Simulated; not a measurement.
# PbS (model cell, started as NiAs type): following an unstable mode, part 2 of 3

Wanted: the energy along a soft mode of PbS (model cell, started as NiAs type) and the structure at the end.

DFT PBEsol, scalar-relativistic, plane waves, PAW.

So far. Step 4 (The mode frozen in, largest atomic shift 0.14 Å): The run ends at a pressure of 0.26 GPa, with forces up to 0.016 eV/Å. Step 5 (Energy along the mode, all amplitudes (two of the runs …): The lowest of the steps tried is at 0.14 Å, 1.39 meV/atom below the parent; the bottom of the well need not coincide with a step.

The structure was built from a prototype and need not be the compound's stable phase.

### 6. Relaxation from the frozen mode

Starting from the lowest point found, all atoms and the cell are let go, so that strain and other modes of the same symmetry can join in.

Contents of input.yaml:

```yaml
crystal:
  lattice:
    - [4.0683400408, 0.0, 0.0]
    - [0.0, 7.0465716532, 0.0]
    - [0.0, 0.0, 7.2689196984]
  atoms:
    - { symbol: Pb, position: [0.0, 0.0008552681, -0.00031784] }
    - { symbol: Pb, position: [0.5, 0.4991447319, 0.00031784] }
    - { symbol: Pb, position: [0.0, -0.0008552681, 0.49968216] }
    - { symbol: Pb, position: [0.5, 0.5008552681, 0.50031784] }
    - { symbol: S, position: [0.0, 0.3333333333, 0.2307399165] }
    - { symbol: S, position: [0.5, 0.8333333333, 0.2692600835] }
    - { symbol: S, position: [0.5, 0.1666666667, 0.7692600835] }
    - { symbol: S, position: [1.0, 0.6666666667, 0.7307399165] }
kpoints:
  mp_grid: { grid: [8, 6, 4] }
hamiltonian:
  xc: pbesol
scf:
  occupations: { method: methfessel_paxton, width: 0.15 }
output:
  forces: true
  stress: true
  eigenvalues: true
relax:
  adjacent_minimum: "off"
  f_tol: 0.002
  max_steps: 120
  cell: { stress_tol: 0.03 }
```

Started as:

```bash
> dft run input.yaml --threads 4 --pin off --max-ram 7168MiB --backend cpu --events-out ev --progress --plain --runs-dir out
```

Numbers of over 12 decimals in the logs are rounded to 6 here.

Log:

```text
[...]
Crystal: 8 atoms, lattice volume = 208.384 Å³
Basis set: ecut = 420 eV, 4047 PW (Γ), exchange–correlation on 60×96×100 points (8 copies of the dense FFT grid, shifted against one another)
Bands: 48, of which v1, the nominal top of the filled ones, is band 40 counted from 1 (39 counted from 0)
Symmetry: 8 space group operations
[...]
k-points: 60 of 192
[...]
SCF iter   1: F=—  HF=-50563.218228 eV  |F-HF|=—  |Δ(HF+E_count)|=         —  Δρ=4.50e-3  dr2=7.73e-2  ethr=1.77e-3  ⟨swp⟩=7.0  Hψ=12720  notcnv=0
[...]
SCF iter   6: F=-50563.198618 eV  HF=-50563.198618 eV  |F-HF|=1.29e-8  |Δ(HF+E_count)|=   1.79e-7  S|Δr|=    0.00e0  Δρ=3.31e-6  dr2=3.29e-8  ethr=1.25e-10  ⟨swp⟩=10.2  Hψ=13967  notcnv=0
SCF 1 converged in 6 iterations: F = -50563.198618 eV  dr2 = 3.29e-8
[...]
relax step   1: F+E_penalty+E_count = -50563.19861761 eV  Δ(F+E_penalty+E_count) = +0.000e0 eV  max|allowed force component| = 1.324e-2 eV/Å  Δτ_max = 0.0000 Å  P = +0.263 GPa  Ω = 208.384 Å³  (6 SCF iters, dr2 threshold 1.00e-7 eV, accepted)
Crystal: 8 atoms, lattice volume = 209.570 Å³
Basis set: ecut = 420 eV, 4107 PW (Γ), exchange–correlation on 60×96×100 points (8 copies of the dense FFT grid, shifted against one another)
[...]
iter 1 solved again at ethr=2.48e-6 eV; its pass at ethr=3.10e-3 eV (dr2=1.98e-3 eV) is discarded
[...]
SCF iter   5: F=-50563.207084 eV  HF=-50563.207084 eV  |F-HF|=4.43e-8  |Δ(HF+E_count)|=   1.03e-6  S|Δr|=    0.00e0  Δρ=6.02e-6  dr2=1.22e-7  ethr=1.00e-9  ⟨swp⟩=7.0  Hψ=12481  notcnv=0
SCF 2 converged in 5 iterations: F = -50563.207084 eV  dr2 = 1.22e-7
relax step   2: F+E_penalty+E_count = -50563.20708418 eV  Δ(F+E_penalty+E_count) = -8.467e-3 eV  max|allowed force component| = 6.714e-2 eV/Å  Δτ_max = 0.0204 Å  P = -0.366 GPa  Ω = 209.570 Å³  energy of the carried Pulay correction = -1.029e-4 eV  (5 SCF iters, dr2 threshold 8.00e-7 eV, accepted)
Crystal: 8 atoms, lattice volume = 208.524 Å³
Basis set: ecut = 420 eV, 4079 PW (Γ), exchange–correlation on 60×96×100 points (8 copies of the dense FFT grid, shifted against one another)
[...]
SCF iter   5: F=-50563.212177 eV  HF=-50563.212177 eV  |F-HF|=9.17e-9  |Δ(HF+E_count)|=   6.24e-7  S|Δr|=    0.00e0  Δρ=3.79e-6  dr2=3.45e-8  ethr=7.77e-10  ⟨swp⟩=6.1  Hψ=12095  notcnv=0
SCF 3 converged in 5 iterations: F = -50563.212177 eV  dr2 = 3.45e-8
relax step   3: F+E_penalty+E_count = -50563.21217724 eV  Δ(F+E_penalty+E_count) = -5.093e-3 eV  max|allowed force component| = 7.177e-2 eV/Å  Δτ_max = 0.0268 Å  P = -0.156 GPa  Ω = 208.524 Å³  energy of the carried Pulay correction = -1.217e-5 eV  (5 SCF iters, dr2 threshold 6.22e-7 eV, accepted)
[... from here on, the SCF cycles and remarks between the steps are left out ...]
relax step   4: F+E_penalty+E_count = -50563.22810812 eV  Δ(F+E_penalty+E_count) = -1.593e-2 eV  max|allowed force component| = 6.799e-2 eV/Å  Δτ_max = 0.0809 Å  P = +0.252 GPa  Ω = 206.358 Å³  energy of the carried Pulay correction = +1.773e-4 eV  (6 SCF iters, dr2 threshold 3.22e-7 eV, accepted)
relax step   5: F+E_penalty+E_count = -50563.25229175 eV  Δ(F+E_penalty+E_count) = -2.418e-2 eV  max|allowed force component| = 1.587e-1 eV/Å  Δτ_max = 0.1952 Å  P = +0.933 GPa  Ω = 202.802 Å³  energy of the carried Pulay correction = +4.924e-4 eV  (6 SCF iters, dr2 threshold 8.00e-7 eV, accepted)
relax step   6: F+E_penalty+E_count = -50563.20376705 eV  Δ(F+E_penalty+E_count) = +4.852e-2 eV  max|allowed force component| = 2.511e-1 eV/Å  Δτ_max = 0.0881 Å  P = +0.021 GPa  Ω = 205.225 Å³  energy of the carried Pulay correction = +2.771e-4 eV  (6 SCF iters, dr2 threshold 8.00e-7 eV, rejected (line search))
relax step   7: F+E_penalty+E_count = -50563.27595492 eV  Δ(F+E_penalty+E_count) = -2.366e-2 eV  max|allowed force component| = 5.688e-2 eV/Å  Δτ_max = 0.0416 Å  P = -0.011 GPa  Ω = 205.094 Å³  energy of the carried Pulay correction = +2.886e-4 eV  (9 SCF iters, accepted)
relax step   8: F+E_penalty+E_count = -50563.29968439 eV  Δ(F+E_penalty+E_count) = -2.373e-2 eV  max|allowed force component| = 6.388e-2 eV/Å  Δτ_max = 0.1000 Å  P = +0.062 GPa  Ω = 203.354 Å³  energy of the carried Pulay correction = +4.431e-4 eV  (6 SCF iters, dr2 threshold 2.02e-7 eV, accepted)
relax step   9: F+E_penalty+E_count = -50563.30387342 eV  Δ(F+E_penalty+E_count) = -4.189e-3 eV  max|allowed force component| = 8.061e-2 eV/Å  Δτ_max = 0.0518 Å  P = +0.005 GPa  Ω = 202.972 Å³  energy of the carried Pulay correction = +4.773e-4 eV  (6 SCF iters, dr2 threshold 2.55e-7 eV, accepted)
relax step  10: F+E_penalty+E_count = -50563.33172763 eV  Δ(F+E_penalty+E_count) = -2.785e-2 eV  max|allowed force component| = 1.074e-1 eV/Å  Δτ_max = 0.0938 Å  P = -0.004 GPa  Ω = 202.382 Å³  energy of the carried Pulay correction = +5.300e-4 eV  (6 SCF iters, dr2 threshold 4.06e-7 eV, accepted)
relax step  11: F+E_penalty+E_count = -50563.37471284 eV  Δ(F+E_penalty+E_count) = -4.299e-2 eV  max|allowed force component| = 1.311e-1 eV/Å  Δτ_max = 0.1216 Å  P = +0.088 GPa  Ω = 201.423 Å³  energy of the carried Pulay correction = +6.162e-4 eV  (6 SCF iters, dr2 threshold 7.22e-7 eV, accepted)
relax step  12: F+E_penalty+E_count = -50563.42721849 eV  Δ(F+E_penalty+E_count) = -5.251e-2 eV  max|allowed force component| = 1.144e-1 eV/Å  Δτ_max = 0.1196 Å  P = +0.216 GPa  Ω = 201.101 Å³  energy of the carried Pulay correction = +6.452e-4 eV  (6 SCF iters, dr2 threshold 8.00e-7 eV, accepted)
relax step  13: F+E_penalty+E_count = -50563.47366348 eV  Δ(F+E_penalty+E_count) = -4.644e-2 eV  max|allowed force component| = 1.021e-1 eV/Å  Δτ_max = 0.1906 Å  P = +0.405 GPa  Ω = 203.525 Å³  energy of the carried Pulay correction = +4.279e-4 eV  (6 SCF iters, dr2 threshold 8.00e-7 eV, accepted)
relax step  14: F+E_penalty+E_count = -50563.42666233 eV  Δ(F+E_penalty+E_count) = +4.700e-2 eV  max|allowed force component| = 1.482e-1 eV/Å  Δτ_max = 0.1927 Å  P = +1.307 GPa  Ω = 201.854 Å³  energy of the carried Pulay correction = +5.775e-4 eV  (6 SCF iters, dr2 threshold 8.00e-7 eV, rejected (line search))
relax step  15: F+E_penalty+E_count = -50563.50598762 eV  Δ(F+E_penalty+E_count) = -3.232e-2 eV  max|allowed force component| = 5.136e-2 eV/Å  Δτ_max = 0.0964 Å  P = +0.222 GPa  Ω = 204.477 Å³  energy of the carried Pulay correction = +3.433e-4 eV  (9 SCF iters, accepted)
relax step  16: F+E_penalty+E_count = -50563.53669430 eV  Δ(F+E_penalty+E_count) = -3.071e-2 eV  max|allowed force component| = 6.992e-2 eV/Å  Δτ_max = 0.0997 Å  P = +0.094 GPa  Ω = 205.117 Å³  energy of the carried Pulay correction = +2.866e-4 eV  (5 SCF iters, dr2 threshold 8.00e-7 eV, accepted)
relax step  17: F+E_penalty+E_count = -50563.59110624 eV  Δ(F+E_penalty+E_count) = -5.441e-2 eV  max|allowed force component| = 1.337e-1 eV/Å  Δτ_max = 0.1469 Å  P = +0.185 GPa  Ω = 205.797 Å³  energy of the carried Pulay correction = +2.266e-4 eV  (5 SCF iters, dr2 threshold 3.06e-7 eV, accepted)
relax step  18: F+E_penalty+E_count = -50563.65579395 eV  Δ(F+E_penalty+E_count) = -6.469e-2 eV  max|allowed force component| = 8.194e-2 eV/Å  Δτ_max = 0.1974 Å  P = -0.085 GPa  Ω = 206.553 Å³  energy of the carried Pulay correction = +1.601e-4 eV  (5 SCF iters, dr2 threshold 8.00e-7 eV, accepted)
relax step  19: F+E_penalty+E_count = -50563.64037136 eV  Δ(F+E_penalty+E_count) = +1.542e-2 eV  max|allowed force component| = 1.340e-1 eV/Å  Δτ_max = 0.1932 Å  P = +0.389 GPa  Ω = 204.827 Å³  energy of the carried Pulay correction = +3.123e-4 eV  (6 SCF iters, dr2 threshold 8.00e-7 eV, rejected (line search))
relax step  20: F+E_penalty+E_count = -50563.69436534 eV  Δ(F+E_penalty+E_count) = -3.857e-2 eV  max|allowed force component| = 6.588e-3 eV/Å  Δτ_max = 0.0767 Å  P = -0.081 GPa  Ω = 205.806 Å³  energy of the carried Pulay correction = +2.258e-4 eV  (9 SCF iters, accepted)
relax step  21: F+E_penalty+E_count = -50563.69465961 eV  Δ(F+E_penalty+E_count) = -2.943e-4 eV  max|allowed force component| = 5.080e-4 eV/Å  Δτ_max = 0.0061 Å  P = +0.029 GPa  Ω = 205.436 Å³  energy of the carried Pulay correction = +2.585e-4 eV  (4 SCF iters, dr2 threshold 3.82e-8 eV, accepted)
relax step  22: F+E_penalty+E_count = -50563.69466068 eV  Δ(F+E_penalty+E_count) = -1.064e-6 eV  max|allowed force component| = 6.555e-5 eV/Å  Δτ_max = 0.0004 Å  P = +0.001 GPa  Ω = 205.531 Å³  energy of the carried Pulay correction = +2.500e-4 eV  (4 SCF iters, dr2 threshold 2.50e-9 eV, accepted)
relax step  23: F+E_penalty+E_count = -50563.69944591 eV  Δ(F+E_penalty+E_count) = -4.785e-3 eV  max|allowed force component| = 6.597e-5 eV/Å  Δτ_max = 0.0000 Å  P = +0.045 GPa  Ω = 205.531 Å³  stress off target by 1.30e-1 GPa  SCF on the basis re-selected at this cell (its energy is not comparable with the rows above)  (5 SCF iters)
relax step  24: F+E_penalty+E_count = -50563.69959298 eV  Δ(F+E_penalty+E_count) = -1.471e-4 eV  max|allowed force component| = 1.863e-4 eV/Å  Δτ_max = 0.0002 Å  P = +0.002 GPa  Ω = 205.681 Å³  energy of the carried Pulay correction = -1.309e-5 eV  (4 SCF iters, dr2 threshold 4.26e-8 eV, accepted)
[...]
SCF iter   4: F=-50563.699606 eV  HF=-50563.699606 eV  |F-HF|=7.28e-12  |Δ(HF+E_count)|=  1.02e-10  S|Δr|=    0.00e0  Δρ=1.06e-7  dr2=9.97e-12  ethr=1.00e-12  ⟨swp⟩=7.5  Hψ=14067  notcnv=0
SCF 25 converged in 4 iterations: F = -50563.699606 eV  dr2 = 9.97e-12
relax step  25: F+E_penalty+E_count = -50563.69960563 eV  Δ(F+E_penalty+E_count) = -1.265e-5 eV  max|allowed force component| = 1.846e-4 eV/Å  Δτ_max = 0.0000 Å  P = +0.002 GPa  Ω = 205.681 Å³  stress off target by 1.16e-2 GPa  SCF on the basis re-selected at this cell (its energy is not comparable with the rows above)  (4 SCF iters)
[...]
SCF converged after 4 iterations
[...]
Free energy (F): -50563.699606 eV
[...]
Internal energy: -50563.699407 eV  (E = F + TS)
E sigma→0 (E₀):  -50563.699556 eV
Entropy (-TS):   -0.000199 eV (-0.025 meV/atom)
Fermi energy:    8.661439 eV
[...]
--- Forces (eV/Å), atoms counted from 1 ---
  atom   1  Pb    -0.00000000     0.00004901     0.00000493
  atom   2  Pb     0.00000000    -0.00004901    -0.00000493
  atom   3  Pb    -0.00000000    -0.00004901     0.00000493
  atom   4  Pb     0.00000000     0.00004901    -0.00000493
  atom   5  S      0.00000000    -0.00018457    -0.00015898
  atom   6  S     -0.00000000    -0.00018457     0.00015898
  atom   7  S     -0.00000000     0.00018457     0.00015898
  atom   8  S      0.00000000     0.00018457    -0.00015898
  max |Σ_I F_I| component: 5.42e-20 eV/Å
--- Stress (GPa, compression-positive) ---
       -0.005376      -0.000000      -0.000000
       -0.000000       0.000472      -0.000000
       -0.000000      -0.000000       0.011648
  P = ⅓ Tr σ = 0.0022 GPa (0.022 kbar)
--- Band table (eV; the first three rows and the last of 60) ---
  k-point 0: bands = [... 36 lower, 6.5761, 6.5765, 7.7085, 7.7086, 9.8851, 9.8852, 10.8987, 10.8994, ... 4 higher]
  k-point 1: bands = [... 36 lower, 6.6147, 6.7801, 6.8254, 7.9567, 9.8990, 10.7920, 10.9664, 11.5791, ... 4 higher]
  k-point 2: bands = [... 36 lower, 6.6193, 6.6193, 7.3066, 7.3066, 11.1297, 11.1297, 11.7937, 11.7937, ... 4 higher]
  k-point 59: bands = [... 36 lower, 7.5260, 7.5260, 7.5260, 7.5260, 9.9867, 9.9867, 9.9867, 9.9867, ... 4 higher]
--- Relaxed structure (23 steps of the walk, 20 accepted, 2 SCFs on fresh bases) ---
  F+E_penalty+E_count = -50563.69960563 eV   max|allowed force component| = 1.846e-4 eV/Å   (the final SCF, on the basis selected at the relaxed cell)
  cell:  # Å, volume = 205.6808 Å³
    - [4.174503, 0.0, 0.0]
    - [0.0, 5.904028, 0.0]
    - [0.0, 0.0, 8.345271]
  atoms:
    - { symbol: Pb, position: [0, 2.1189482116284665e-6, 0.124994] }
    - { symbol: Pb, position: [0.500000, 0.499998, -0.124994] }
    - { symbol: Pb, position: [0, -2.1189482116284665e-6, 0.624994] }
    - { symbol: Pb, position: [0.500000, 0.500002, 0.375006] }
    - { symbol: S, position: [0, 0.500020, 0.125019] }
    - { symbol: S, position: [0.500000, 1.000020, 0.374981] }
    - { symbol: S, position: [0.500000, -2.0068715141863684e-5, 0.874981] }
    - { symbol: S, position: [1.000000, 0.499980, 0.625019] }
```

Run time: 2.2 min. Hardware: 4 threads of Intel Xeon 6975P-C (Granite Rapids), shared host; peak memory 0.9 GiB; 8.4 min of CPU time.

The steps of the relaxation (22 of 25):

| step | energy less that of the first step (eV) | largest force component (eV/Å) | pressure (GPa) | volume (Å³) |
| --- | --- | --- | --- | --- |
| 1 | 0.0000 | 0.0132 | 0.26 | 208.38 |
| 2 | -0.0085 | 0.0671 | -0.37 | 209.57 |
| 3 | -0.0136 | 0.0718 | -0.16 | 208.52 |
| 4 | -0.0295 | 0.0680 | 0.25 | 206.36 |
| 6 | -0.0051 | 0.2511 | 0.02 | 205.22 |
| 7 | -0.0773 | 0.0569 | -0.01 | 205.09 |
| 8 | -0.1011 | 0.0639 | 0.06 | 203.35 |
| 9 | -0.1053 | 0.0806 | 0.01 | 202.97 |
| 10 | -0.1331 | 0.1074 | 0.00 | 202.38 |
| 11 | -0.1761 | 0.1311 | 0.09 | 201.42 |
| 12 | -0.2286 | 0.1144 | 0.22 | 201.10 |
| 14 | -0.2280 | 0.1482 | 1.31 | 201.85 |
| 15 | -0.3074 | 0.0514 | 0.22 | 204.48 |
| 16 | -0.3381 | 0.0699 | 0.09 | 205.12 |
| 17 | -0.3925 | 0.1337 | 0.18 | 205.80 |
| 18 | -0.4572 | 0.0819 | -0.09 | 206.55 |
| 19 | -0.4418 | 0.1340 | 0.39 | 204.83 |
| 20 | -0.4957 | 0.0066 | -0.08 | 205.81 |
| 22 | -0.4960 | 0.0001 | 0.00 | 205.53 |
| 23* | -0.5008 | 0.0001 | 0.05 | 205.53 |
| 24 | -0.5010 | 0.0002 | 0.00 | 205.68 |
| 25* | -0.5010 | 0.0002 | 0.00 | 205.68 |

Relaxation steps marked * repeat the geometry before them on a plane-wave basis chosen anew for their cell, so energy and pressure can jump there. Other such steps can lie between the rows shown. Relaxation steps 6, 14, 19 were tried and not accepted.

Forces are held to the 8 operations that the run works with; a distortion that breaks them can't arise in this run.

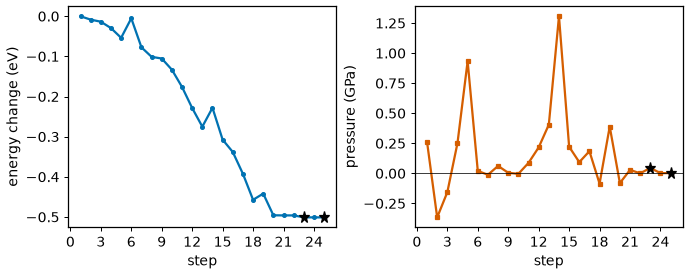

Energy and pressure along the relaxation. Stars mark steps on a basis chosen anew.

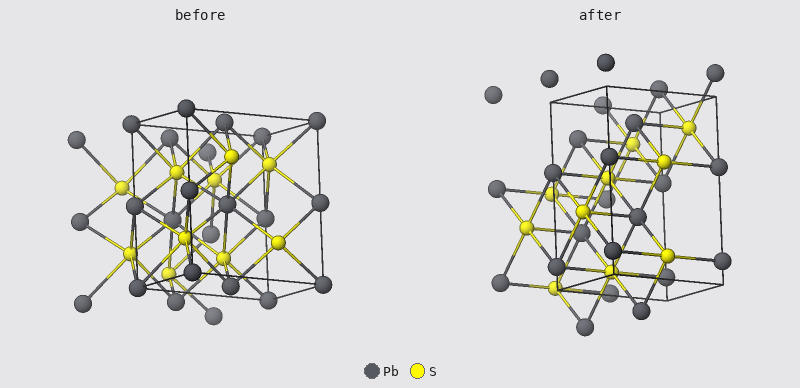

Before and after, at one scale. Bonds to atoms that aren't drawn are left out.

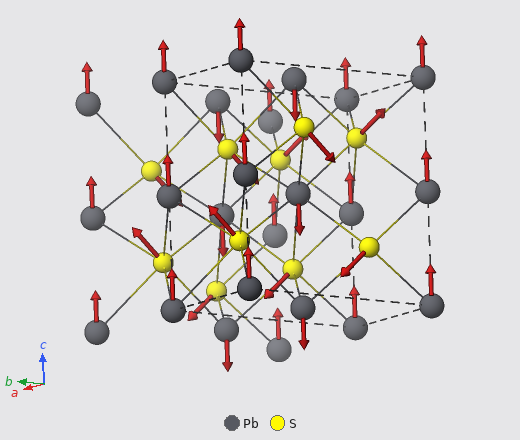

Displacements in the relaxation, scaled, measured against the changing cell; the longest in the cell stands for 1.32 Å. 2×1×1 cells are drawn. Some periodic images of atoms are drawn too.

| cell as run | before | after | change |
| --- | --- | --- | --- |
| a (Å) | 4.068 | 4.175 | +2.6 % |
| b (Å) | 7.047 | 5.904 | -16.2 % |
| c (Å) | 7.269 | 8.345 | +14.8 % |
| volume (Å³/atom) | 26.05 | 25.71 | -1.3 % |

The atoms that moved most (Å, as changes of fractional coordinates times the final cell):

| atom | dx | dy | dz | length |
| --- | --- | --- | --- | --- |
| S6 | 0.000 | 0.984 | 0.882 | 1.322 |
| S7 | 0.000 | -0.984 | 0.882 | 1.322 |
| S8 | 0.000 | -0.984 | -0.882 | 1.322 |
| S5 | 0.000 | 0.984 | -0.882 | 1.322 |
| Pb2 | 0.000 | 0.005 | -1.046 | 1.046 |
| Pb3 | 0.000 | 0.005 | 1.046 | 1.046 |
| Pb4 | 0.000 | -0.005 | -1.046 | 1.046 |
| Pb1 | 0.000 | -0.005 | 1.046 | 1.046 |

The relaxed structure:

```cif
data_structure
_symmetry_space_group_name_H-M 'P 1'
_symmetry_Int_Tables_number 1
_cell_length_a 4.1745
_cell_length_b 5.9040
_cell_length_c 8.3453
_cell_angle_alpha 90.000
_cell_angle_beta 90.000
_cell_angle_gamma 90.000
_cell_volume 205.68
loop_
_atom_site_label
_atom_site_type_symbol
_atom_site_fract_x
_atom_site_fract_y
_atom_site_fract_z
_atom_site_occupancy
Pb1 Pb 0.00000 0.00000 0.12499 1
Pb2 Pb 0.50000 0.50000 0.87501 1
Pb3 Pb 0.00000 0.00000 0.62499 1
Pb4 Pb 0.50000 0.50000 0.37501 1
S5 S 0.00000 0.50002 0.12502 1
S6 S 0.50000 0.00002 0.37498 1
S7 S 0.50000 0.99998 0.87498 1
S8 S 0.00000 0.49998 0.62502 1
```

Numbers from this step:

* pressure: 0.002248 GPa
* volume per atom: 25.71 Å³
* gap on the k-mesh: 0.1910 eV

The distorted start has space group Pnma; the relaxation ends in Fm-3m.

### 7. The new phase in its own primitive cell

The relaxed structure is symmetrised, reduced to its primitive cell and relaxed tightly, as its phonons need.

System of this step: PbS (model cell, started as NiAs type). It takes space group Fm-3m (No. 225, cubic). The conventional cell has a = 5.903 Å, b = 5.903 Å, c = 5.903 Å, α = 90.00°, β = 90.00°, γ = 90.00°. Nearest to Pb lie 6 S at 2.95 Å. Nearest to S lie 6 Pb at 2.95 Å. Farther neighbours and most contacts between anions are not listed.

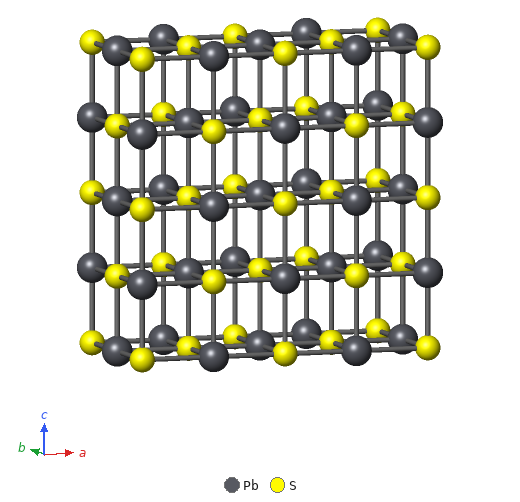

The cell of this step (lead dark grey, sulfur yellow). 2×1×2 conventional cells are drawn. Some periodic images of atoms are drawn too.

input.yaml, the sections that differ from step 6:

```yaml
crystal:
  lattice:
    - [0.0, 2.9514441907, 2.9514441907]
    - [2.9514441907, 0.0, 2.9514441907]
    - [2.9514441907, 2.9514441907, 0.0]
  atoms:
    - { symbol: Pb, position: [0.5, 0.5, 0.5] }
    - { symbol: S, position: [0.0, 0.0, 0.0] }
kpoints:
  mp_grid: { grid: [10, 10, 10] }
relax:
  adjacent_minimum: "off"
  f_tol: 0.001
  max_steps: 60
  cell: { stress_tol: 0.01 }
# hamiltonian, scf, output: as in step 6
```

Log:

```text
[...]
Crystal: 2 atoms, lattice volume = 51.420 Å³
Basis set: ecut = 420 eV, 965 PW (Γ), exchange–correlation on 60×60×60 points (8 copies of the dense FFT grid, shifted against one another)
Bands: 14, of which v1, the nominal top of the filled ones, is band 10 counted from 1 (9 counted from 0)
Symmetry: 48 space group operations
[...]
k-points: 47 of 1000
[...]
k-point 46: bands = [... 6 lower, 0.5690, 3.6942, 4.2420, 7.1465, 11.0713, 12.8457, 13.4212, 15.8389]
--- Relaxed structure (1 steps of the walk, 1 accepted, 1 SCFs on fresh bases) ---
[...]
cell:  # Å, volume = 51.4202 Å³
    - [0.0, 2.9514441907, 2.9514441907]
    - [2.9514441907, 0.0, 2.9514441907]
    - [2.9514441907, 2.9514441907, 0.0]
  atoms:
    - { symbol: Pb, position: [0.5, 0.5, 0.5] }
    - { symbol: S, position: [0.0, 0.0, 0.0] }
[key lines of the parts left out:]
SCF converged after 5 iterations
Free energy (F): -12640.925081 eV
Fermi energy:    8.661457 eV
P = ⅓ Tr σ = -0.0000 GPa (-0.000 kbar)
```

Run time: 0.95 s. Hardware: 4 threads; peak memory 0.41 GiB.

Little changed from the start: no atom moved by 0.005 Å and no cell edge by 0.1 %.

Numbers from this step:

```yaml
pressure: -2.02e-5 GPa
gap_on_the_k_mesh: 0.1930 eV
direct_gap_on_mesh: 0.1930 eV
```

The forces vanish by symmetry and the pressure is 0.000 GPa, within the tolerances set. The cell now holds 25.71 Å³/atom.

(Part 2 of 3 ends here.)

[Logs are printed without paths, hosts, clocks, repeated set-up lines and the standing remarks that a program may print on its own settings, such as how far it seeks lower states.]

[Hosts, paths, dates, database ids (printed as entryN), source tags and the programs' standing remarks are cut or masked in the printed files.]
